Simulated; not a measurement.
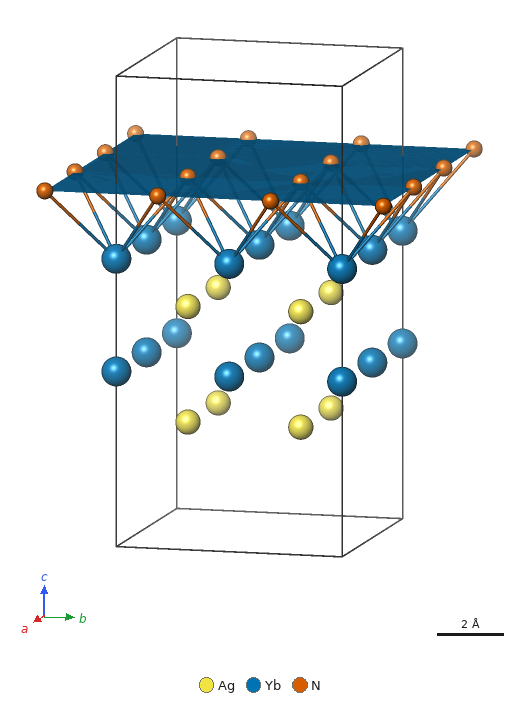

The input geometry (polyhedral view of the 2 × 2 repeat of the cell, with the vacuum cut short, seen slightly off an axis; polyhedra are completed across the faces of the cell). An atom can appear more than once, as a periodic image.

## Run report: Yb₂Ag₂N, single-point calculation (part 1 of 2)

System: Yb₂Ag₂N (slab, 5 atoms in the cell).
Method: DFT PBEsol, scalar-relativistic, plane waves, PAW, no spin polarisation.

It belongs to a series of runs on one base structure; here: N lifted by +2.00 A from its best place.

**Input**
```yaml
crystal:
  lattice:
    - [3.5760826052, 0.0, 0.0]
    - [0.0, 3.5760826052, 0.0]
    - [0.0, 0.0, 24.3641239078]
  atoms:
    - { symbol: Ag, position: [0.5, 0.5, 0.3488736156] }
    - { symbol: Yb, position: [0.0, 0.0, 0.422261902] }
    - { symbol: Ag, position: [0.5, 0.5, 0.4961338063] }
    - { symbol: Yb, position: [0.0, 0.0, 0.5659273065] }
    - { symbol: "N", position: [0.5, 0.5, 0.6613545014] }
basis:
  ecutwfc: 420
kpoints:
  mp_grid: { grid: [8, 8, 1] }
hamiltonian:
  xc: pbesol
scf:
  occupations: { method: gaussian, width: 0.1 }
output:
  forces: true
  eigenvalues: true
  write_density: true
  write_potential: true
  elf: true
  volumetric_format: npy
efield:
  axis: 3
  dipole_correction: true
  ramp_width: 0.04
```

Hardware: 4 threads of Arm Neoverse V1, 24 GiB of memory available, shared host.

Run as:
```bash
dft run input.yaml --threads 4 --pin off --max-ram 10240MiB --backend cpu --events-out ev --progress --plain --runs-dir out
```

**Output**
```
Engine: dft, aarch64-unknown-linux-gnu
Pseudopotentials: kind: paw
Pseudopotential: Ag, paw, valence charge 19, recommended cutoff 420 eV (normal), Ag.paw
Pseudopotential: Yb, paw, valence charge 24, recommended cutoff 420 eV (normal), Yb.paw
Pseudopotential: N, paw, valence charge 5, recommended cutoff 420 eV (normal), N.paw
Functional definition: PBEsol
  exchange = pbesol_x
  correlation = pbesol_c
Crystal: 5 atoms, lattice volume = 311.577 Å³
Basis set: ecut = 420 eV, 6061 PW (Γ), exchange–correlation on 48×48×360 points (8 copies of the dense FFT grid, shifted against one another)
Bands: 55, of which v1, the nominal top of the filled ones, is band 46 counted from 1 (45 counted from 0)
Symmetry: 8 space group operations
Space group: P4mm (ITA 99), of the structure as read, at distance tolerance 6.8e-5 Å
k-points: 15 of 64
Non-local potential: Ag, projectors of the file, l = 0: 3, l = 1: 2, l = 2: 2, l = 3: 1
Non-local potential: Yb, projectors of the file, l = 0: 3, l = 1: 2, l = 2: 2, l = 3: 3
Non-local potential: N, projectors of the file, l = 0: 2, l = 1: 2, l = 2: 1
PAW form: soft (Blöchl's): semilocal exchange-correlation on the pseudo side does not see the compensation charge
PAW frozen core: Ag, regenerated for the run's functional, and the local potential with it (the file was generated under x = pbe(κ = 0.804, μ = 0.2195149727645171), c = pbe(β = 0.06672455060314922))
PAW frozen core: Yb, regenerated for the run's functional, and the local potential with it (the file was generated under x = pbe(κ = 0.804, μ = 0.2195149727645171), c = pbe(β = 0.06672455060314922))
PAW frozen core: N, regenerated for the run's functional, and the local potential with it (the file was generated under x = pbe(κ = 0.804, μ = 0.2195149727645171), c = pbe(β = 0.06672455060314922))
PAW one-centre angular grid: Ag, 590 points (default); XC on 64 Gauss nodes
PAW one-centre angular grid: Yb, 590 points (default); XC on 64 Gauss nodes
PAW one-centre angular grid: N, 110 points (default); XC on 64 Gauss nodes
Initial density: superposition of atomic densities (neutral atoms: chi_scale 0, normalization atom), corrected by the library's trained network
Initial wavefunctions: pseudopotential atomic-orbital guess
Functional: x = pbesol(κ = 0.804, μ = 0.12345679012345678), c = pbesol(β = 0.046)
SCF iter   1: F=—  HF=-42770.756989 eV  |F-HF|=—  |Δ(HF+E_count)|=         —  Δρ=2.68e-2  dr2=1.08e1  ethr=1.77e-3  p=-0.239 e·Å  D=-1.39e-1 V/Å  ΔV_dip=3.38 eV  dr2_dipole=2.84e0  V_vac-E_F(+/−)=7.34/3.96 eV  ⟨swp⟩=7.2  Hψ=3435  notcnv=0
efield: sawtooth ramp at fractional position 0.9851 (placed from the atoms, in the widest stretch of the axis that holds none; the zero of the levels goes with the place), width 0.0400; the density the first Hamiltonian is built on has a dipole p = -0.239 e·Å; the dipole correction subtracts the counter field D = -1.39e-1 V/Å, which shifts the + side's vacuum level by +3.38 eV against the − side's; the planar-averaged density in the ramp window peaks in size at 1.1e-5 e/Å³
preconditioner: auto → LDOS  [metal: Δε(μ)=0.049 eV  Ē_g=8.531 eV  σ=0.100 eV  W_gap=0.26  n_scr=60 (ndim 8)  ℏωp=17.7 eV  f_vac=0.591  D(μ)=4.56/eV (n_scr^D=12)  β→1.0]
SCF iter   2: F=—  HF=-42775.591920 eV  |F-HF|=—  |Δ(HF+E_count)|=    4.83e0  Δρ=3.08e-1  dr2=4.89e2  ethr=1.77e-3  p=-0.239 e·Å  D=-1.39e-1 V/Å  ΔV_dip=3.38 eV  dr2_dipole=5.50e1  V_vac-E_F(+/−)=5.85/2.47 eV  ⟨swp⟩=4.1  Hψ=1741  notcnv=0  defer=50  recentre
SCF iter   3: F=—  HF=-42770.639018 eV  |F-HF|=—  |Δ(HF+E_count)|=    4.95e0  Δρ=2.03e-2  dr2=5.72e0  ethr=1.77e-3  p=-0.229 e·Å  D=-1.33e-1 V/Å  ΔV_dip=3.25 eV  dr2_dipole=1.41e0  V_vac-E_F(+/−)=7.32/4.07 eV  ⟨swp⟩=3.2  Hψ=1697  notcnv=0  defer=18
SCF iter   4: F=—  HF=-42770.533657 eV  |F-HF|=—  |Δ(HF+E_count)|=   1.05e-1  Δρ=9.53e-3  dr2=1.09e0  ethr=1.77e-3  p=-0.227 e·Å  D=-1.32e-1 V/Å  ΔV_dip=3.21 eV  dr2_dipole=2.77e-1  V_vac-E_F(+/−)=7.33/4.11 eV  ⟨swp⟩=1.7  Hψ=1158  notcnv=0  defer=20
SCF iter   5: F=—  HF=-42770.518663 eV  |F-HF|=—  |Δ(HF+E_count)|=   1.50e-2  Δρ=7.34e-3  dr2=2.85e-1  ethr=1.20e-3  p=-0.229 e·Å  D=-1.33e-1 V/Å  ΔV_dip=3.24 eV  dr2_dipole=2.55e-2  V_vac-E_F(+/−)=7.37/4.13 eV  ⟨swp⟩=1.5  Hψ=780  notcnv=0  defer=22
SCF iter   6: F=—  HF=-42770.517756 eV  |F-HF|=—  |Δ(HF+E_count)|=   9.07e-4  Δρ=6.28e-3  dr2=3.00e-1  ethr=3.14e-4  p=-0.237 e·Å  D=-1.38e-1 V/Å  ΔV_dip=3.35 eV  dr2_dipole=5.44e-2  V_vac-E_F(+/−)=7.50/4.14 eV  ⟨swp⟩=1.3  Hψ=776  notcnv=0  defer=27
SCF iter   7: F=—  HF=-42770.513788 eV  |F-HF|=—  |Δ(HF+E_count)|=   3.97e-3  Δρ=5.39e-3  dr2=1.35e-1  ethr=3.14e-4  p=-0.237 e·Å  D=-1.38e-1 V/Å  ΔV_dip=3.36 eV  dr2_dipole=6.74e-3  V_vac-E_F(+/−)=7.49/4.13 eV  ⟨swp⟩=1.4  Hψ=786  notcnv=0  defer=27
SCF iter   8: F=—  HF=-42770.511805 eV  |F-HF|=—  |Δ(HF+E_count)|=   1.98e-3  Δρ=3.78e-3  dr2=7.08e-2  ethr=1.48e-4  p=-0.243 e·Å  D=-1.41e-1 V/Å  ΔV_dip=3.43 eV  dr2_dipole=5.89e-3  V_vac-E_F(+/−)=7.56/4.13 eV  ⟨swp⟩=1.5  Hψ=907  notcnv=0  defer=35
SCF iter   9: F=—  HF=-42770.511477 eV  |F-HF|=—  |Δ(HF+E_count)|=   3.29e-4  Δρ=3.73e-3  dr2=6.20e-2  ethr=7.78e-5  p=-0.244 e·Å  D=-1.42e-1 V/Å  ΔV_dip=3.46 eV  dr2_dipole=1.88e-3  V_vac-E_F(+/−)=7.57/4.11 eV  ⟨swp⟩=1.5  Hψ=817  notcnv=0  defer=35
SCF iter  10: F=—  HF=-42770.510338 eV  |F-HF|=—  |Δ(HF+E_count)|=   1.14e-3  Δρ=1.02e-3  dr2=6.18e-3  ethr=6.82e-5  p=-0.249 e·Å  D=-1.45e-1 V/Å  ΔV_dip=3.53 eV  dr2_dipole=4.31e-4  V_vac-E_F(+/−)=7.63/4.10 eV  ⟨swp⟩=1.3  Hψ=810  notcnv=0  defer=36
SCF iter  11: F=—  HF=-42770.510121 eV  |F-HF|=—  |Δ(HF+E_count)|=   2.18e-4  Δρ=8.59e-4  dr2=4.48e-3  ethr=6.79e-6  p=-0.247 e·Å  D=-1.43e-1 V/Å  ΔV_dip=3.49 eV  dr2_dipole=6.90e-4  V_vac-E_F(+/−)=7.60/4.11 eV  ⟨swp⟩=1.9  Hψ=1125  notcnv=0  defer=43
SCF iter  12: F=—  HF=-42770.510071 eV  |F-HF|=—  |Δ(HF+E_count)|=   5.01e-5  Δρ=2.42e-4  dr2=2.93e-4  ethr=4.93e-6  p=-0.247 e·Å  D=-1.43e-1 V/Å  ΔV_dip=3.49 eV  dr2_dipole=3.28e-5  V_vac-E_F(+/−)=7.60/4.11 eV  ⟨swp⟩=1.3  Hψ=784  notcnv=0  defer=43
SCF iter  13: F=—  HF=-42770.510049 eV  |F-HF|=—  |Δ(HF+E_count)|=   2.13e-5  Δρ=1.35e-4  dr2=1.08e-4  ethr=3.22e-7  p=-0.247 e·Å  D=-1.43e-1 V/Å  ΔV_dip=3.49 eV  dr2_dipole=1.78e-5  V_vac-E_F(+/−)=7.60/4.11 eV  ⟨swp⟩=1.6  Hψ=1103  notcnv=0  defer=43
SCF iter  14: F=—  HF=-42770.510027 eV  |F-HF|=—  |Δ(HF+E_count)|=   2.22e-5  Δρ=1.65e-4  dr2=1.04e-4  ethr=1.18e-7  p=-0.247 e·Å  D=-1.43e-1 V/Å  ΔV_dip=3.49 eV  dr2_dipole=2.88e-8  V_vac-E_F(+/−)=7.60/4.11 eV  ⟨swp⟩=1.5  Hψ=850  notcnv=0  defer=43
SCF iter  15: F=—  HF=-42770.510013 eV  |F-HF|=—  |Δ(HF+E_count)|=   1.39e-5  Δρ=1.93e-4  dr2=1.44e-4  ethr=1.14e-7  p=-0.247 e·Å  D=-1.43e-1 V/Å  ΔV_dip=3.49 eV  dr2_dipole=2.46e-7  V_vac-E_F(+/−)=7.60/4.11 eV  ⟨swp⟩=1.1  Hψ=778  notcnv=0  defer=43
SCF iter  16: F=—  HF=-42770.510022 eV  |F-HF|=—  |Δ(HF+E_count)|=   8.63e-6  Δρ=1.09e-4  dr2=4.88e-5  ethr=1.14e-7  p=-0.247 e·Å  D=-1.43e-1 V/Å  ΔV_dip=3.49 eV  dr2_dipole=1.26e-6  V_vac-E_F(+/−)=7.60/4.11 eV  ⟨swp⟩=1.1  Hψ=778  notcnv=0  defer=43
SCF iter  17: F=—  HF=-42770.510172 eV  |F-HF|=—  |Δ(HF+E_count)|=   1.50e-4  Δρ=2.02e-5  dr2=1.89e-6  ethr=5.36e-8  p=-0.247 e·Å  D=-1.43e-1 V/Å  ΔV_dip=3.49 eV  dr2_dipole=3.03e-7  V_vac-E_F(+/−)=7.60/4.11 eV  ⟨swp⟩=1.2  Hψ=781  notcnv=0  defer=43
SCF iter  18: F=—  HF=-42770.510172 eV  |F-HF|=—  |Δ(HF+E_count)|=   1.03e-7  Δρ=1.38e-5  dr2=7.67e-7  ethr=2.08e-9  p=-0.247 e·Å  D=-1.43e-1 V/Å  ΔV_dip=3.49 eV  dr2_dipole=7.08e-8  V_vac-E_F(+/−)=7.60/4.11 eV  ⟨swp⟩=1.9  Hψ=1065  notcnv=0  defer=43
SCF iter  19: F=—  HF=-42770.510172 eV  |F-HF|=—  |Δ(HF+E_count)|=   1.87e-7  Δρ=8.80e-6  dr2=2.82e-7  ethr=8.43e-10  p=-0.247 e·Å  D=-1.43e-1 V/Å  ΔV_dip=3.49 eV  dr2_dipole=8.47e-9  V_vac-E_F(+/−)=7.60/4.11 eV  ⟨swp⟩=2.0  Hψ=954  notcnv=0  defer=43
SCF iter  20: F=—  HF=-42770.510172 eV  |F-HF|=—  |Δ(HF+E_count)|=   3.26e-8  Δρ=7.65e-6  dr2=3.20e-7  ethr=3.10e-10  p=-0.247 e·Å  D=-1.43e-1 V/Å  ΔV_dip=3.49 eV  dr2_dipole=3.35e-8  V_vac-E_F(+/−)=7.60/4.11 eV  ⟨swp⟩=2.0  Hψ=1014  notcnv=0  defer=43
SCF iter  21: F=-42770.510172 eV  HF=-42770.510172 eV  |F-HF|=1.02e-7  |Δ(HF+E_count)|=   9.95e-9  Δρ=4.32e-6  dr2=9.77e-8  ethr=1.10e-10  p=-0.247 e·Å  D=-1.43e-1 V/Å  ΔV_dip=3.49 eV  dr2_dipole=7.02e-9  V_vac-E_F(+/−)=7.60/4.11 eV  ⟨swp⟩=16.0  Hψ=7083  notcnv=0
SCF 1 converged in 21 iterations: F = -42770.510172 eV  dr2 = 9.77e-8
  greatest PAW one-centre occupation: 1.001 electrons in one spin orbital (limit 2), on the Ag atom at site 2 (counted from 0), in its partial waves of l = 0
```

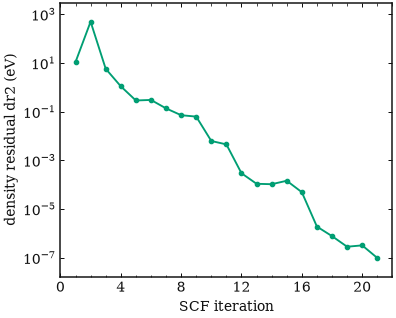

Convergence of the self-consistent field: density residual dr2 against the SCF iteration. The residual comes down, with one marked jump up, by a factor of about 50, at step 2.

The PBEsol single point behind this (5 atoms in its input) took 11 s (wall time) on 4 threads of Arm Neoverse V1. The machine was shared, and the program was a development build.
